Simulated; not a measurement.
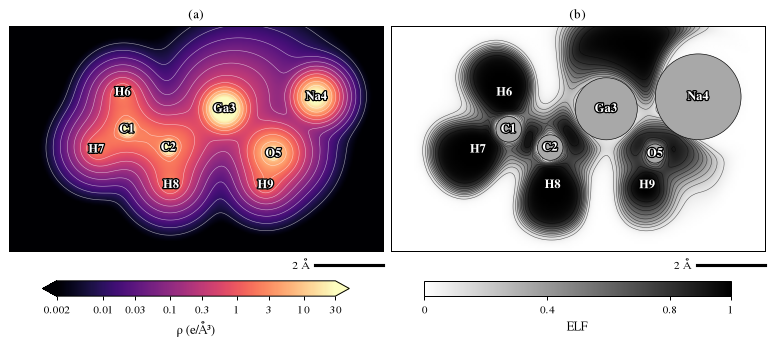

Figure 1: C2H4GaNaO. (a) total electron density; (b) ELF on the molecular plane. Grey discs cover the atomic cores in the ELF map.

Geometry: PBE0-D3(BJ)/def2-SVP.

These are results of isolated molecule in a Gaussian basis; Kohn-Sham density functional theory, functional PBE0, not measurements.

```xyz
9

C     0.6957   -0.9407   -0.4198
C    -0.5840   -0.7923   -0.0481
Ga   -2.0617   -0.6143   -1.4038
Na   -4.6880   -0.3058   -2.1178
O    -3.6541   -0.4341   -0.2847
H     0.9851   -0.9706   -1.4795
H     1.5261   -1.0408    0.2932
H    -0.7847   -0.7729    1.0368
H    -3.5322   -0.4527    0.6712
```

Describe what can be read from this map.

Answer. The section cuts through C, Ga, Na, O and H sites. C–C (1.34 Å): ρ is about 2.3 e/Å³ halfway; the ELF peaks at about 0.90 between the atoms (a multiple bond). Ga–O (1.95 Å): ρ at the midpoint is about 0.61 e/Å³; the ELF peaks at about 0.85 in the valence shell of O, 0.6 Å from its nucleus, and is about 0.20 at the midpoint. C–Ga (2.01 Å): ρ at the midpoint is about 0.72 e/Å³; the ELF peaks at about 0.95 in the valence shell of C, 0.7 Å from its nucleus, and is about 0.55 at the midpoint. Na–O (2.11 Å): ρ at the midpoint is about 0.26 e/Å³; the ELF peaks at about 0.85 in the valence shell of O, 0.6 Å from its nucleus, and is about 0.10 at the midpoint: a closed-shell, largely ionic contact. Na–Ga (2.74 Å): the density is about 0.15 e/Å³ at the midpoint; the ELF is about 0.25 at the midpoint.

Run time: the run behind this (9 atoms in its input) took 4.8 s of wall time on 2 threads of AMD EPYC 9R45 (Zen 5). The command was `dft run input.yaml --threads 2 --pin off --max-ram 4350MiB --events-out events.jsonl --progress --plain --runs-dir runs`. The host was shared with other jobs. The program was a development build.
